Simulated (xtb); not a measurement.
**CuBr4 (charge −1): calculation of the molecule and its ions**

CuBr4, charge −1, SMILES [Br][Cu-]([Br])([Br])[Br], computed with GFN2-xTB (xtb 6.7.1).

The geometry was optimised with GFN2-xTB.

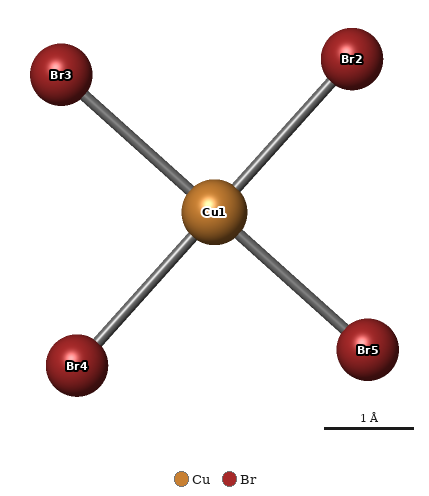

The input geometry (ball-and-stick view, seen on its broad side; atoms are numbered from 1 in the order of the input). Sticks mark near contacts. Bond lengths as drawn: Br–Cu 2.32 Å.

Input file (mol.xyz)
```
5
start
Cu    -0.000070     0.000470    -0.000150
Br     2.319550    -0.025410     0.020840
Br     0.024630     2.320110    -0.008830
Br    -2.319620     0.023890     0.012650
Br    -0.024480    -2.319060    -0.024510
```

Run as:
```bash
xtb mol.xyz --acc 1000 --gfn 2 --chrg -1 -u 0 --vipea > xtb.out
```

What the program printed
```
* xtb version 6.7.1
   ID    Z sym.   atoms
    1   29 Cu     1
    2   35 Br     2-5

           -------------------------------------------------
          |                Calculation Setup                |
           -------------------------------------------------

          program call               : xtb mol.xyz --acc 1000 --gfn 2 --chrg -1 -u 0 --vipea
          coordinate file            : mol.xyz
          omp threads                :                     1

           -------------------------------------------------
          |                 G F N 2 - x T B                 |
           -------------------------------------------------

      * Hamiltonian:
        H0-scaling (s, p, d)           1.850000    2.230000    2.230000
        zeta-weighting                 0.500000
      * Dispersion:
        s8                             2.700000
        a1                             0.520000
        a2                             5.000000
        s9                             5.000000
      * Repulsion:
        kExp                           1.500000    1.000000
        rExp                           1.000000
      * Coulomb:
        alpha                          2.000000
        third order                    shell-resolved
        anisotropic                    true
        a3                             3.000000
        a5                             4.000000
        cn-shift                       1.200000
        cn-exp                         4.000000
        max-rad                        5.000000

          ...................................................
          :                      SETUP                      :
          :.................................................:
          :  # basis functions                  50          :
          :  # atomic orbitals                  45          :
          :  # shells                           15          :
          :  # electrons                        40          :
          :  max. iterations                   250          :
          :  Hamiltonian                  GFN2-xTB          :
          :  restarted?                      false          :
          :  GBSA solvation                  false          :
          :  PC potential                    false          :
          :  electronic temp.          300.0000000     K    :
          :  accuracy                 1000.0000000          :
          :  -> integral cutoff          0.2000000E+02      :
          :  -> integral neglect         0.1000000E-04      :
          :  -> SCF convergence          0.1000000E-02 Eh   :
          :  -> wf. convergence          0.1000000E+00 e    :
          :  Broyden damping             0.4000000          :
          :  net charge                         -1          :
          :  unpaired electrons                  0          :
          ...................................................

 iter      E             dE          RMSdq      gap      omega  full diag
   1    -20.5143677 -0.205144E+02  0.930E+00    1.04       0.0  T
   2    -20.6124061 -0.980384E-01  0.115E+01    0.60       1.0  T
   3    -20.6337439 -0.213378E-01  0.893E+00    0.65       1.0  T
   4    -20.6415856 -0.784171E-02  0.286E+00    0.97       1.0  T
   5    -20.6300470  0.115386E-01  0.401E+00    0.56       1.0  T
   6    -20.6554789 -0.254319E-01  0.934E-01    0.87       1.0  T
   7    -20.6569553 -0.147638E-02  0.105E-01    0.82       1.0  T
   8    -20.6569485  0.677502E-05  0.131E-01    0.81       1.0  T
   9    -20.6569545 -0.600110E-05  0.444E-02    0.82       1.0  T

   *** convergence criteria satisfied after 9 iterations ***

         #    Occupation            Energy/Eh            Energy/eV
      -------------------------------------------------------------
         1        2.0000           -0.7211021             -19.6222
       ...           ...                  ...                  ...
        14        2.0000           -0.2925620              -7.9610
        15        2.0000           -0.2834990              -7.7144
        16        2.0000           -0.2824358              -7.6855
        17        2.0000           -0.2824349              -7.6854
        18        2.0000           -0.2799888              -7.6189
        19        2.0000           -0.2799842              -7.6188
        20        2.0000           -0.2730529              -7.4301 (HOMO)
        21        0.0000           -0.2429787              -6.6118 (LUMO)
        22                          0.0642580               1.7486
        23                          0.1237891               3.3685
        24                          0.1418653               3.8604
        25                          0.1418658               3.8604
       ...                                ...                  ...
        45                          1.8386550              50.0323
      -------------------------------------------------------------
                  HL-Gap            0.0300742 Eh            0.8184 eV
             Fermi-level           -0.2580151 Eh           -7.0209 eV

 SCC (total)                   0 d,  0 h,  0 min,  0.015 sec
 SCC setup                      ...        0 min,  0.000 sec (  0.770%)
 Dispersion                     ...        0 min,  0.000 sec (  0.157%)
 classical contributions        ...        0 min,  0.000 sec (  0.078%)
 integral evaluation            ...        0 min,  0.003 sec ( 19.962%)
 iterations                     ...        0 min,  0.007 sec ( 43.174%)
 molecular gradient             ...        0 min,  0.005 sec ( 34.402%)
 printout                       ...        0 min,  0.000 sec (  1.355%)

         :::::::::::::::::::::::::::::::::::::::::::::::::::::
         ::                     SUMMARY                     ::
         :::::::::::::::::::::::::::::::::::::::::::::::::::::
         :: total energy             -20.648290739533 Eh    ::
         :: gradient norm              0.000117197350 Eh/a0 ::
         :: HOMO-LUMO gap              0.818359637667 eV    ::
         ::.................................................::
         :: SCC energy               -20.656951905170 Eh    ::
         :: -> isotropic ES            0.131466775175 Eh    ::
         :: -> anisotropic ES         -0.003972574163 Eh    ::
         :: -> anisotropic XC         -0.031563584558 Eh    ::
         :: -> dispersion             -0.007960407473 Eh    ::
         :: repulsion energy           0.008661165637 Eh    ::
         :: add. restraining           0.000000000000 Eh    ::
         :: total charge              -0.999999999538 e     ::
         :::::::::::::::::::::::::::::::::::::::::::::::::::::

           -------------------------------------------------
          |        vertical delta SCC IP calculation        |
           -------------------------------------------------

 iter      E             dE          RMSdq      gap      omega  full diag
   1    -20.2879169 -0.202879E+02  0.472E+00    0.82       0.0  T
   2    -20.2899843 -0.206743E-02  0.247E+00    0.84       1.0  T
   3    -20.2863448  0.363956E-02  0.196E+00    0.91       1.0  T
   4    -20.2829664  0.337837E-02  0.214E+00    0.89       1.0  T
   5    -20.2915333 -0.856692E-02  0.113E+00    0.88       1.0  T
   6    -20.2881219  0.341137E-02  0.145E+00    0.86       1.0  T
   7    -20.2891417 -0.101975E-02  0.127E+00    0.85       1.0  T
   8    -20.2915532 -0.241146E-02  0.802E-01    0.86       1.0  T
   9    -20.2916425 -0.893961E-04  0.647E-01    0.86       1.0  T
  10    -20.2921614 -0.518896E-03  0.386E-01    0.86       1.0  T
     SCC iter.                  ...        0 min,  0.007 sec
     gradient                   ...        0 min,  0.005 sec
------------------------------------------------------------------------
empirical IP shift (eV):    4.8455
delta SCC IP (eV):    5.0810
------------------------------------------------------------------------
           -------------------------------------------------
          |        vertical delta SCC EA calculation        |
           -------------------------------------------------

 iter      E             dE          RMSdq      gap      omega  full diag
   1    -20.7823640 -0.207824E+02  0.499E+00    8.75       0.0  T
   2    -20.7970635 -0.146995E-01  0.366E+00    8.59       1.0  T
   3    -20.8009164 -0.385286E-02  0.231E+00    8.35       1.0  T
   4    -20.8031071 -0.219076E-02  0.169E+00    8.17       1.0  T
   5    -20.8037117 -0.604604E-03  0.886E-01    7.97       1.0  T
   6    -20.8042385 -0.526793E-03  0.491E-01    7.98       1.0  T
     SCC iter.                  ...        0 min,  0.004 sec
     gradient                   ...        0 min,  0.005 sec
------------------------------------------------------------------------
empirical EA shift (eV):    4.8455
delta SCC EA (eV):   -0.8377
------------------------------------------------------------------------
           -------------------------------------------------
          |                Property Printout                |
           -------------------------------------------------

    * Orbital Energies and Occupations

         #    Occupation            Energy/Eh            Energy/eV
      -------------------------------------------------------------
         1        2.0000           -0.5425521             -14.7636
       ...           ...                  ...                  ...
         9        2.0000           -0.1174674              -3.1965
        10        2.0000           -0.1099971              -2.9932
        11        2.0000           -0.1066280              -2.9015
        12        2.0000           -0.1066099              -2.9010
        13        2.0000           -0.1002229              -2.7272
        14        2.0000           -0.0960483              -2.6136
        15        2.0000           -0.0960403              -2.6134
        16        2.0000           -0.0907084              -2.4683
        17        2.0000           -0.0903617              -2.4589
        18        2.0000           -0.0884092              -2.4057
        19        2.0000           -0.0864945              -2.3536
        20        2.0000           -0.0864783              -2.3532
        21        1.0000           -0.0460049              -1.2519 (HOMO)
        22                          0.2473979               6.7320 (LUMO)
        23                          0.3214769               8.7478
        24                          0.3385325               9.2119
        25                          0.3385545               9.2125
        26                          0.3650416               9.9333
        27                          0.3672521               9.9934
        28                          0.3674373               9.9985
        29                          0.3687065              10.0330
        30                          0.3687273              10.0336
        31                          0.3713244              10.1043
        32                          0.3713427              10.1047
       ...                                ...                  ...
        45                          2.0056183              54.5757
      -------------------------------------------------------------
                  HL-Gap            0.2934028 Eh            7.9839 eV
             Fermi-level            0.0174002 Eh            0.4735 eV

     #   Z          covCN         q      C6AA      α(0)
     1  29 Cu       3.260     0.370   143.441    27.271
     2  35 Br       1.208    -0.592   202.223    22.929
     3  35 Br       1.207    -0.592   202.229    22.929
     4  35 Br       1.208    -0.592   202.222    22.929
     5  35 Br       1.210    -0.592   202.222    22.929

 Mol. C6AA /au·bohr⁶  :       4687.763198
 Mol. C8AA /au·bohr⁸  :     310531.504265
 Mol. α(0) /au        :        118.986632

Wiberg/Mayer (AO) data.
largest (>0.10) Wiberg bond orders for each atom

 ---------------------------------------------------------------------------
     #   Z sym  total        # sym  WBO       # sym  WBO       # sym  WBO
 ---------------------------------------------------------------------------
     1  29 Cu   2.294 --     4 Br   0.574     2 Br   0.574     5 Br   0.574
                             3 Br   0.573
     2  35 Br   0.665 --     1 Cu   0.574
     3  35 Br   0.664 --     1 Cu   0.573
     4  35 Br   0.665 --     1 Cu   0.574
     5  35 Br   0.665 --     1 Cu   0.574
 ---------------------------------------------------------------------------

Topologies differ in total number of bonds
Writing topology from bond orders to xtbtopo.mol

molecular dipole:
                 x           y           z       tot (Debye)
 q only:       -0.000      -0.000      -0.000
   full:        0.000       0.000      -0.000       0.001
molecular quadrupole (traceless):
                xx          xy          yy          xz          yz          zz
 q only:      -11.367       0.001     -11.374      -0.061      -0.114      22.741
  q+dip:      -21.344       0.002     -21.340      -0.115      -0.215      42.684
   full:      -20.931       0.002     -20.924      -0.113      -0.211      41.854

           -------------------------------------------------
          | TOTAL ENERGY              -20.795574739266 Eh   |
          | GRADIENT NORM               0.048280503843 Eh/α |
          | HOMO-LUMO GAP               7.983896301539 eV   |
           -------------------------------------------------

------------------------------------------------------------------------
------------------------------------------------------------------------
 total:
 *  cpu-time:     0 d,  0 h,  0 min,  0.057 sec
 * ratio c/w:     0.980 speedup
 SCF:
 *  cpu-time:     0 d,  0 h,  0 min,  0.042 sec
 * ratio c/w:     0.980 speedup
```

Standard error
```
normal termination of xtb
```

Key numbers

| quantity | value |
| --- | --- |
| outcome | converged |
| electrons treated | 40 |
| total energy | −20.648291 hartree |
| dispersion energy | −0.007960 hartree |
| basis functions | 50 |
| hardware | 1 thread of Intel Xeon @ 2.70GHz, 189 GiB of memory available, shared host |
| peak memory | 0.073 GiB |

Remarks

Settings chosen away from the usual ones: method = gfn2-xtb; task = vipea; x = {"accuracy": 1000}; geo = {"prev": "A"}. These settings are looser than, or depart from, a standard set-up, so the numbers are not reference values for this system.
